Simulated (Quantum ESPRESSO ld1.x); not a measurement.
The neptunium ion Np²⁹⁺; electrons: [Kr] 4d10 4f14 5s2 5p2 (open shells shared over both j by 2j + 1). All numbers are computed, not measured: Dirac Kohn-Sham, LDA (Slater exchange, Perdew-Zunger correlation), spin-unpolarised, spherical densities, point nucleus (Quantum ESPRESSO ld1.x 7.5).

Wanted: the number of electrons inside radius r (solid) and the radial density 4πr²ρ (dashed).

The count levels off at 64 electrons. Half of them lie within 0.224 bohr, 90 % within 0.503 bohr and 99 % within 0.836 bohr. The radial density has minima at 0.0178, 0.0733 and 0.209 bohr, where the count stands at 2.1, 10.9 and 30.5; these part the shells that the density resolves.

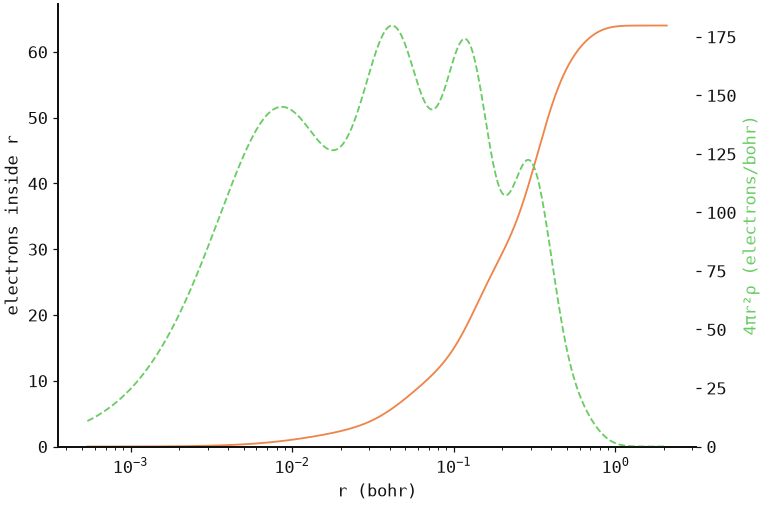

The run behind this needed 1.5 s (wall time) on one thread (processor not recorded).
